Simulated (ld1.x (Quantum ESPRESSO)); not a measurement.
Pseudopotential generation for Sb

- system: antimony (Sb, Z = 51), core [Kr], reference valence 4d10 5s2 5p3, valence charge 15.
- method: PAW potential, PBEsol, scalar-relativistic, made with ld1.x (Quantum ESPRESSO) 7.5

## Input
```
 &input
   title='Sb', zed=51., rel=1, dft='PBESOL', iswitch=3,
   config='[Kr] 4d10 5s2 5p3',
   nld=3, rlderiv=2.55, eminld=-4.0, emaxld=5.0, deld=0.02
 /
 &inputp
   pseudotype=3, lpaw=.true., tm=.true., lloc=-1, rcloc=2.30,
   nlcc=.true., new_core_ps=.true., rcore=0.65,
   which_augfun='BG', rmatch_augfun=0.65,
   file_pseudopw='Sb.UPF', file_wfcaegen='ae.wfc', file_wfcncgen='nc.wfc', file_beta='beta', file_chi='chi', file_wfcusgen='us.wfc'
 /
6
5S  1  0   2.00   0.00  1.45  1.85  0.0
5S  1  0   0.00   3.40  1.45  1.85  0.0
5P  2  1   3.00   0.00  1.75  2.35  0.0
5P  2  1   0.00  -0.05  1.75  2.35  0.0
4D  3  2  10.00   0.00  0.90  1.00  0.0
4D  3  2   0.00  -0.75  0.90  1.00  0.0
 &test
   configts(1)='4d10 5s2 5p3'
 /
```

Launched with:
```bash
ld1.x < Sb.in > Sb.out
```

## Log
```
     Program LD1 v.7.5
     --------------------------- All-electron run ----------------------------

     Sb
     scalar relativistic calculation

     atomic number is 51.00
     dft =PBESOL   lsd =0 sic =0 latt =0  beta=0.20 tr2=1.0E-14
     Exchange-correlation= PBESOL
                           (   1   4  10   8   0   0   0)
     mesh =1243 r(mesh) =  98.80758 a.u. xmin = -7.00 dx = 0.01250
     1 Ry =  13.60569312 eV, c = 137.03599908

     n l     nl                  e(Ry)          e(Ha)          e(eV)
     1 0     1S 1( 2.00)     -2226.2852     -1113.1426    -30290.1528
     2 0     2S 1( 2.00)      -338.7937      -169.3969     -4609.5235
     2 1     2P 1( 6.00)      -304.2004      -152.1002     -4138.8569
     3 0     3S 1( 2.00)       -66.4028       -33.2014      -903.4562
     3 1     3P 1( 6.00)       -55.1282       -27.5641      -750.0568
     4 0     4S 1( 2.00)       -10.9233        -5.4616      -148.6187
     4 1     4P 1( 6.00)        -7.4696        -3.7348      -101.6291
     3 2     3D 1(10.00)       -37.9122       -18.9561      -515.8217
     4 2     4D 1(10.00)        -2.4585        -1.2293       -33.4500
     5 0     5S 1( 2.00)        -0.9464        -0.4732       -12.8759
     5 1     5P 1( 3.00)        -0.3560        -0.1780        -4.8441

     final scf error:  4.5E-16 reached in  26 iterations

     Etot =  -12957.259597 Ry,   -6478.629799 Ha, -176292.497798 eV

     Ekin =   13551.099363 Ry,    6775.549682 Ha,  184372.099418 eV
     Encl =  -31344.154920 Ry,  -15672.077460 Ha, -426458.953045 eV
     Eh   =    5170.305457 Ry,    2585.152728 Ha,   70345.589396 eV
     Exc  =    -334.509497 Ry,    -167.254749 Ha,   -4551.233567 eV

     normalization and overlap integrals

     s(1S/1S) =  1.000000  <r> =   0.0284  <r2> =    0.0011  r(max) =   0.0184
     s(2S/2S) =  1.000000  <r> =   0.1227  <r2> =    0.0177  r(max) =   0.1034
     s(2P/2P) =  1.000000  <r> =   0.1071  <r2> =    0.0140  r(max) =   0.0826
     s(3S/3S) =  1.000000  <r> =   0.3308  <r2> =    0.1251  r(max) =   0.2991
     s(3P/3P) =  1.000000  <r> =   0.3289  <r2> =    0.1255  r(max) =   0.2918
     s(4S/4S) =  1.000000  <r> =   0.7908  <r2> =    0.7074  r(max) =   0.7266
     s(4P/4P) =  1.000000  <r> =   0.8525  <r2> =    0.8298  r(max) =   0.7639
     s(3D/3D) =  1.000000  <r> =   0.3055  <r2> =    0.1107  r(max) =   0.2449
     s(4D/4D) =  1.000000  <r> =   1.0310  <r2> =    1.2571  r(max) =   0.8442
     s(5S/5S) =  1.000000  <r> =   2.2237  <r2> =    5.6328  r(max) =   1.9025
     s(5P/5P) =  1.000000  <r> =   2.9067  <r2> =    9.8387  r(max) =   2.3530

     ------------------------ End of All-electron run ------------------------

     --------------------- Generating PAW atomic setup --------------------

      Generating local potential from pseudized AE potential:
      Matching radius rcloc =   2.3000

      Local pseudo, rcloc= 2.324 Estimated cut-off energy=     4.59 Ry

      Computing core charge for nlcc:

       r > 0.66 : true rho core
      Core charge pseudized with two Bessel functions
      Integrated core pseudo-charge :  12.94
      Wfc-us  5S rcutus= 1.856  Estimated cut-off energy=    12.79 Ry
      Wfc-us  5S rcutus= 1.856  Estimated cut-off energy=    20.60 Ry
      Wfc-us  5P rcutus= 2.324  Estimated cut-off energy=    13.84 Ry
      Wfc-us  5P rcutus= 2.324  Estimated cut-off energy=    14.32 Ry
      Wfc-us  4D rcutus= 0.993  Estimated cut-off energy=   114.96 Ry
      Wfc-us  4D rcutus= 0.993  Estimated cut-off energy=   119.19 Ry

     Required augmentation: BG   radius:    0.650000
     Message from routine us2paw:
     WARNING: using Bloechl style augmentation functions is not a good idea, as analytical overlap are not implemented in pwscf: use BESSEL or GAUSS instead.
     Message from routine us2paw:
     WARNING: using Bloechl style augmentation functions is not a good idea, as analytical overlap are not implemented in pwscf: use BESSEL or GAUSS instead.
     Message from routine us2paw:
     WARNING: using Bloechl style augmentation functions is not a good idea, as analytical overlap are not implemented in pwscf: use BESSEL or GAUSS instead.
     Message from routine us2paw:
     WARNING: using Bloechl style augmentation functions is not a good idea, as analytical overlap are not implemented in pwscf: use BESSEL or GAUSS instead.
     Message from routine us2paw:
     WARNING: using Bloechl style augmentation functions is not a good idea, as analytical overlap are not implemented in pwscf: use BESSEL or GAUSS instead.
     Message from routine us2paw:
     WARNING: using Bloechl style augmentation functions is not a good idea, as analytical overlap are not implemented in pwscf: use BESSEL or GAUSS instead.
     Message from routine us2paw:
     WARNING: using Bloechl style augmentation functions is not a good idea, as analytical overlap are not implemented in pwscf: use BESSEL or GAUSS instead.
     Message from routine us2paw:
     WARNING: using Bloechl style augmentation functions is not a good idea, as analytical overlap are not implemented in pwscf: use BESSEL or GAUSS instead.
     Message from routine us2paw:
     WARNING: using Bloechl style augmentation functions is not a good idea, as analytical overlap are not implemented in pwscf: use BESSEL or GAUSS instead.
     Message from routine us2paw:
     WARNING: using Bloechl style augmentation functions is not a good idea, as analytical overlap are not implemented in pwscf: use BESSEL or GAUSS instead.
     Message from routine us2paw:
     WARNING: using Bloechl style augmentation functions is not a good idea, as analytical overlap are not implemented in pwscf: use BESSEL or GAUSS instead.
     Message from routine us2paw:
     WARNING: using Bloechl style augmentation functions is not a good idea, as analytical overlap are not implemented in pwscf: use BESSEL or GAUSS instead.
     Message from routine us2paw:
     WARNING: using Bloechl style augmentation functions is not a good idea, as analytical overlap are not implemented in pwscf: use BESSEL or GAUSS instead.
     Message from routine us2paw:
     WARNING: using Bloechl style augmentation functions is not a good idea, as analytical overlap are not implemented in pwscf: use BESSEL or GAUSS instead.
     Message from routine us2paw:
     WARNING: using Bloechl style augmentation functions is not a good idea, as analytical overlap are not implemented in pwscf: use BESSEL or GAUSS instead.
     Message from routine us2paw:
     WARNING: using Bloechl style augmentation functions is not a good idea, as analytical overlap are not implemented in pwscf: use BESSEL or GAUSS instead.
     Message from routine us2paw:
     WARNING: using Bloechl style augmentation functions is not a good idea, as analytical overlap are not implemented in pwscf: use BESSEL or GAUSS instead.
     Message from routine us2paw:
     WARNING: using Bloechl style augmentation functions is not a good idea, as analytical overlap are not implemented in pwscf: use BESSEL or GAUSS instead.
     Message from routine us2paw:
     WARNING: using Bloechl style augmentation functions is not a good idea, as analytical overlap are not implemented in pwscf: use BESSEL or GAUSS instead.
     Message from routine us2paw:
     WARNING: using Bloechl style augmentation functions is not a good idea, as analytical overlap are not implemented in pwscf: use BESSEL or GAUSS instead.
     Message from routine us2paw:
     WARNING: using Bloechl style augmentation functions is not a good idea, as analytical overlap are not implemented in pwscf: use BESSEL or GAUSS instead.
     Message from routine us2paw:
     WARNING: using Bloechl style augmentation functions is not a good idea, as analytical overlap are not implemented in pwscf: use BESSEL or GAUSS instead.
     Message from routine us2paw:
     WARNING: using Bloechl style augmentation functions is not a good idea, as analytical overlap are not implemented in pwscf: use BESSEL or GAUSS instead.
     Message from routine us2paw:
     WARNING: using Bloechl style augmentation functions is not a good idea, as analytical overlap are not implemented in pwscf: use BESSEL or GAUSS instead.
     Message from routine us2paw:
     WARNING: using Bloechl style augmentation functions is not a good idea, as analytical overlap are not implemented in pwscf: use BESSEL or GAUSS instead.
     Message from routine us2paw:
     WARNING: using Bloechl style augmentation functions is not a good idea, as analytical overlap are not implemented in pwscf: use BESSEL or GAUSS instead.
     Gaussians generated with zeta:    73.234098

 %%%%%%%%%%%%%%%%%%%%%%%%%%%%%%%%%%%%%%%%%%%%%%%%%%%%%%%%%%%%%%%%%%%%%%%%%%%%%%
     Error in routine new_paw_hamiltonian (1):
     negative rho
 %%%%%%%%%%%%%%%%%%%%%%%%%%%%%%%%%%%%%%%%%%%%%%%%%%%%%%%%%%%%%%%%%%%%%%%%%%%%%%

     stopping ...
```

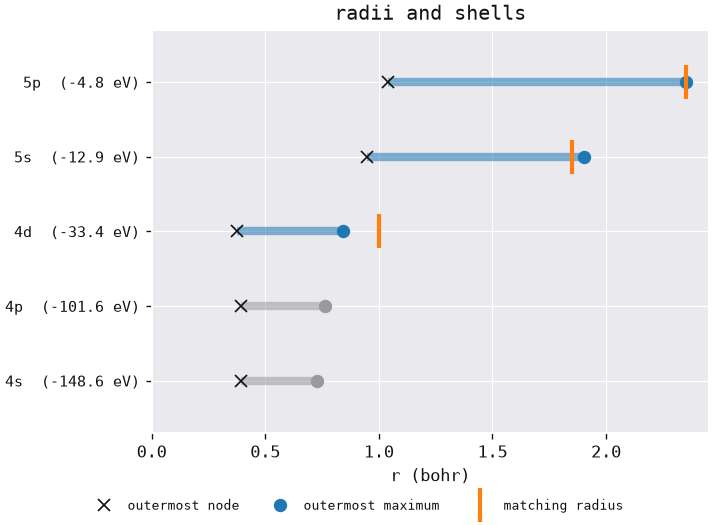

*Outer shells of the all-electron reference atom: each bar runs from the outermost node (or the nucleus) to the outermost maximum of u(r); the tick is the radius chosen for the pseudo-wave. Shells without a tick have no pseudo-wave of their own. Levels, nodes and maxima are from ld1.x, scalar-relativistic.*

- Radii against the shells: 4d: 1.00 bohr, outside the maximum; 5s: 1.85 bohr, between node and maximum; 5p: 2.35 bohr, between node and maximum.

## Outcome

- outcome: ended with an error
- hardware: 1 CPU thread, shared host

## What went wrong

The generator stopped with the message “new_paw_hamiltonian: negative rho”. In words: the spherical valence density built from the smooth waves and the augmentation charge turned negative at some radius.

Timing: the calculation behind this lasted 0.27 s of wall time on one thread (processor not recorded).
